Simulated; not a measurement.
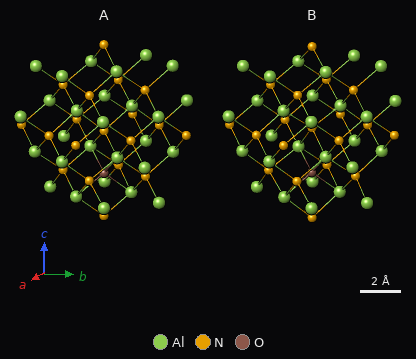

Two geometries of a defect cell of composition Al$_{32}$N$_{32}$O (cell charge +1), drawn at one scale. One is the start of a relaxation, the other its converged end. Style: ball-and-stick. Shown: the atoms within 5.0 Å of the atom that moves most (axes of the cell of the calculation (origin shifted)), slightly off an axis.

These are results of DFT, PBEsol, PAW, plane waves, not measurements. Settings: plane-wave cutoff 420 eV; k-point mesh 1 × 1 × 1; mesh shifted by (0.25, 0.25, 0.25); collinear spin; atoms relaxed in a fixed cell; force threshold 0.03 eV/Å; at most 80 steps.

Q: Which one is relaxed?

A: Structure B is the relaxed one. The atoms of the start lie slightly off their symmetric places, so part of the fall in energy undoes that. The largest move is that of an N atom, 0.15 Å along +c. By element the largest moves are N 0.15 Å, O 0.10 Å, Al 0.08 Å. The lattice vectors keep their values. Among the contacts that change: Al–O 1.847 → 1.950 Å, Al–N 1.884 → 1.978 Å, Al–N 1.861 → 1.951 Å, Al–N 1.817 → 1.892 Å. Among the angles between lasting bonds that change: Al–N–Al 106.5° → 115.6°, Al–N–Al 111.4° → 104.1°, Al–N–Al 107.9° → 114.1°. The energy falls by 1.640 eV per cell of the calculation in 5 geometry steps. Largest force component: 2.5 eV/Å at the start, 0.022 eV/Å at the end. The program noted that the starting moments weren't kept.

Limits of the set-up: the cell is charged, on a uniform background, and energies carry no finite-size correction.

The PBEsol relaxation behind this (65 atoms in its input) needed 5 s of wall time on one NVIDIA GB200 GPU, with 8 threads of Arm Neoverse V2. The command was `dft run in.yaml --threads 8 --pin off --max-ram 118750MiB --runs-dir r --events-out ev --progress --plain --backend cuda --devices 0, --max-vram 170GiB`. The host was shared, so the time is rough. The program was a development build.
